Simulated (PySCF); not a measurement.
# Geometry relaxation, with input and output: C₃H₁₀Si

- system: C₃H₁₀Si, SMILES CC(C)[SiH3]
- method: PBE0-D3(BJ)/def2-SVP geometry optimisation, gas phase (PySCF 2.14.0)

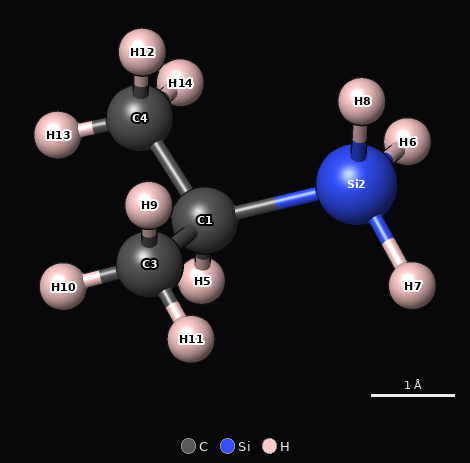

The input geometry (ball-and-stick view, seen at a tilt; atoms are numbered from 1 in the order of the input). Bond lengths as drawn: C–C 1.51 to 1.55 Å, C–H 1.04 to 1.12 Å, C–Si 1.92 Å and H–Si 1.46 Å.

**The input**
```
{"job": {"xc": "PBE0", "basis": "def2-SVP", "d3": "d3bj", "grid": 2, "kind": "geom", "shake": 0.01}, "charge": 0, "multiplicity": 1}
C      0.317780    -0.129604     0.333252
Si    -1.399585    -0.979616     0.162295
C      1.143232    -0.337801    -0.915654
C      0.169289     1.395336     0.579312
H      0.823414    -0.537020     1.179262
H     -2.174685    -0.752193     1.384100
H     -1.169263    -2.411889    -0.036344
H     -2.101409    -0.417376    -0.988737
H      0.686239     0.089901    -1.772241
H      2.135269     0.136187    -0.780741
H      1.312122    -1.401285    -1.068946
H     -0.370574     1.871187    -0.243928
H      1.080430     1.881797     0.689197
H     -0.458738     1.577770     1.493583
```

The first line tells a small driver script what to run in PySCF; the rest is the geometry in Å.

Hardware: 1 CPU thread, shared host.

Launched with:
```bash
OMP_NUM_THREADS=1 python <driver script> task.json out
```

**The program's output**
```
step   0  E = -409.37337655  max force = 0.058465
step   1  E = -409.38223332  max force = 0.005525
step   2  E = -409.38234965  max force = 0.000598
step   3  E = -409.38235860  max force = 0.000210
optimisation converged
```

**Trajectory as extended XYZ (Å, eV, eV/Å), 4 frames, from step=0 to step=3**
```
14
Properties=species:S:1:pos:R:3:forces:R:3 step=0 energy=-11139.61698
C     0.3178   -0.1296    0.3332   -1.1874   1.5739  -0.9728
Si   -1.3996   -0.9796    0.1623    1.2524   0.4834   0.3687
C     1.1432   -0.3378   -0.9156    1.1238  -0.5151   1.3693
C     0.1693    1.3953    0.5793   -3.0064  -1.6750   0.6430
H     0.8234   -0.5370    1.1793    0.5763  -0.7130   1.0360
H    -2.1747   -0.7522    1.3841   -0.4191   0.0300   0.4555
H    -1.1693   -2.4119   -0.0363   -0.0571  -0.6304  -0.1031
H    -2.1014   -0.4174   -0.9887   -0.3686   0.2301  -0.5333
H     0.6862    0.0899   -1.7722   -0.6459   0.5203  -1.2523
H     2.1353    0.1362   -0.7807   -0.0890  -0.0675  -0.1724
H     1.3121   -1.4013   -1.0690    0.1433  -0.4358  -0.3717
H    -0.3706    1.8712   -0.2439   -0.0913   0.1282  -0.3102
H     1.0804    1.8818    0.6892    2.2604   1.0461   0.3117
H    -0.4587    1.5778    1.4936    0.5085   0.0247  -0.4684
14
Properties=species:S:1:pos:R:3:forces:R:3 step=1 energy=-11139.85798
C     0.3146   -0.0873    0.3354    0.0273  -0.1709   0.1663
Si   -1.3482   -0.9883    0.1973   -0.0651   0.0088  -0.0455
C     1.1832   -0.3338   -0.8943   -0.0987  -0.0063  -0.1061
C     0.1143    1.4000    0.6045    0.0932   0.0363  -0.2841
H     0.8283   -0.5342    1.2098   -0.0624   0.0201  -0.0207
H    -2.1842   -0.7899    1.4250    0.0455   0.0177  -0.0079
H    -1.1634   -2.4600   -0.0097    0.0403   0.0196   0.0060
H    -2.1076   -0.4459   -0.9761   -0.0059  -0.0093   0.0100
H     0.7143    0.0866   -1.8007    0.0281  -0.0216   0.0046
H     2.1666    0.1470   -0.7836    0.0864   0.0437  -0.0001
H     1.3561   -1.4060   -1.0764   -0.0022   0.0007   0.0042
H    -0.4108    1.8896   -0.2332   -0.0148  -0.0079   0.0052
H     1.0828    1.9116    0.7139    0.0696   0.0427   0.0324
H    -0.4658    1.5888    1.5113   -0.1414   0.0265   0.2356
14
Properties=species:S:1:pos:R:3:forces:R:3 step=2 energy=-11139.86115
C     0.3134   -0.0893    0.3360    0.0252  -0.0159   0.0281
Si   -1.3495   -0.9863    0.1936   -0.0308   0.0068  -0.0257
C     1.1821   -0.3360   -0.8970   -0.0051   0.0148  -0.0078
C     0.1149    1.4019    0.6043   -0.0127   0.0146  -0.0095
H     0.8202   -0.5367    1.2124   -0.0199   0.0005  -0.0085
H    -2.1756   -0.7825    1.4251    0.0090   0.0056   0.0056
H    -1.1526   -2.4563   -0.0082    0.0149   0.0016   0.0017
H    -2.1134   -0.4495   -0.9788   -0.0025  -0.0063   0.0066
H     0.7163    0.0824   -1.8052   -0.0009  -0.0040   0.0072
H     2.1691    0.1445   -0.7875   -0.0025  -0.0014  -0.0031
H     1.3534   -1.4086   -1.0776    0.0049  -0.0030   0.0041
H    -0.4103    1.8923   -0.2328   -0.0069  -0.0077   0.0094
H     1.0842    1.9150    0.7202    0.0085   0.0020   0.0150
H    -0.4719    1.5873    1.5185    0.0187  -0.0077  -0.0232
14
Properties=species:S:1:pos:R:3:forces:R:3 step=3 energy=-11139.86139
C     0.3128   -0.0896    0.3359    0.0092   0.0108  -0.0082
Si   -1.3510   -0.9852    0.1917   -0.0070   0.0014  -0.0058
C     1.1819   -0.3360   -0.8970    0.0038   0.0011   0.0044
C     0.1158    1.4021    0.6038    0.0011   0.0028   0.0054
H     0.8166   -0.5378    1.2128   -0.0071  -0.0065   0.0011
H    -2.1730   -0.7800    1.4256    0.0006   0.0006   0.0027
H    -1.1481   -2.4547   -0.0080    0.0030  -0.0009   0.0004
H    -2.1177   -0.4516   -0.9798   -0.0010  -0.0021   0.0024
H     0.7156    0.0815   -1.8050   -0.0028  -0.0014   0.0007
H     2.1688    0.1447   -0.7881   -0.0051  -0.0008  -0.0015
H     1.3538   -1.4088   -1.0768    0.0038  -0.0004   0.0014
H    -0.4094    1.8930   -0.2327   -0.0011  -0.0020   0.0021
H     1.0855    1.9145    0.7232   -0.0031  -0.0031   0.0023
H    -0.4714    1.5860    1.5174    0.0057   0.0005  -0.0073
```

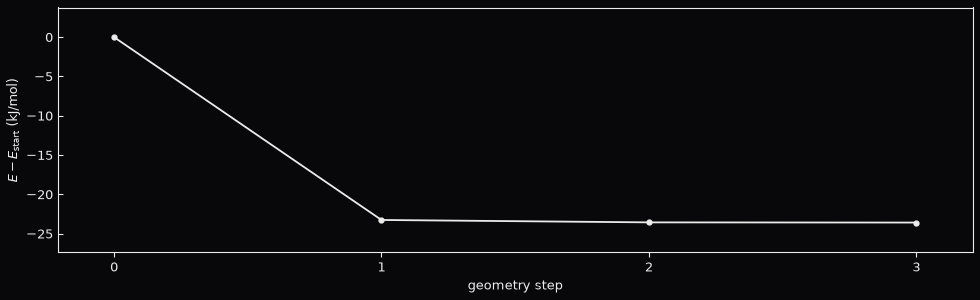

Progress of the relaxation, step by step (steps are counted from 0).

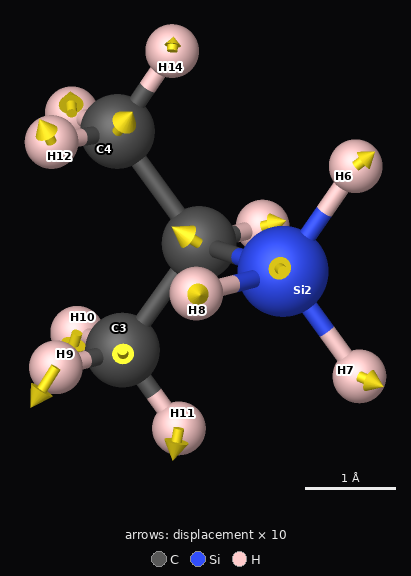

The starting structure with the displacements as yellow arrows, magnified 10 times (ball-and-stick view, seen at a tilt). The two geometries are laid on each other by the best rigid fit. The largest move after the best rigid fit is that of H9, 0.054 Å. By element the largest moves are H 0.054 Å, C 0.045 Å, Si 0.034 Å. Distances before and after: C4–H13 1.039 → 1.103 Å, C3–H9 1.061 → 1.103 Å, C1–H5 1.066 → 1.106 Å, Si2–H6 1.465 → 1.497 Å. Among the angles that change: Si2–C1–H5 109.0° → 105.6°, C3–C1–C4 108.6° → 111.8°, C1–Si2–H7 107.7° → 110.8°. The energy falls by 23.6 kJ/mol in 3 geometry steps. The largest force component goes from 3 to 0.011 eV/Å. (Atoms are counted from 1 in the order of the input.)

**Summary**

- outcome: converged
- total energy: −409.382359 hartree
- dipole moment: 0.86 D
- point group: Cs
- wall time: 21 s
- peak memory: 0.61 GiB

Hardware used: one thread of Arm Neoverse V2. The machine was shared with other jobs.
